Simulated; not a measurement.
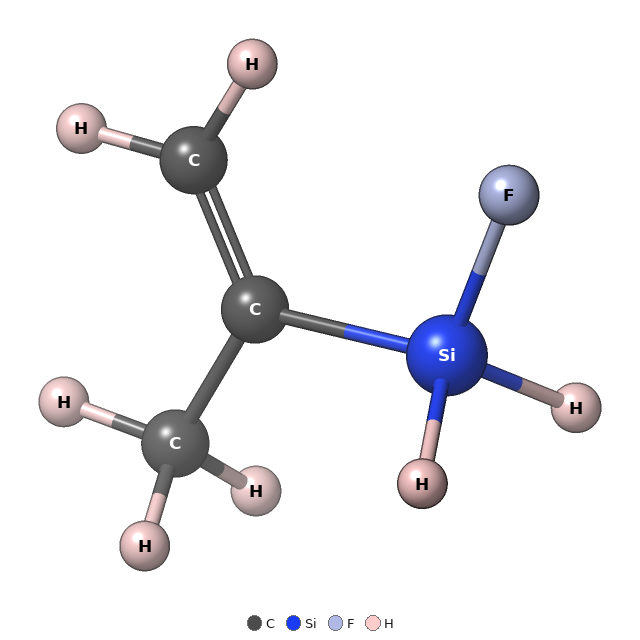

Distant atoms are faded towards the background colour. The geometry was computed by an optimisation with PBE0-D4/def2-TZVP. No frequency run is at hand to confirm it as a minimum.

### Which symmetry elements does this geometry have?

It has 1 mirror plane, so the point group is Cs. The group has 2 operations. The geometry is achiral, and symmetry allows a dipole moment.

Time and hardware: the PBE0-D4/def2-TZVP relaxation behind this (12 atoms in its input) needed 22 s on 4 threads of Arm Neoverse V2. The host was shared with other jobs. The program was a development build.
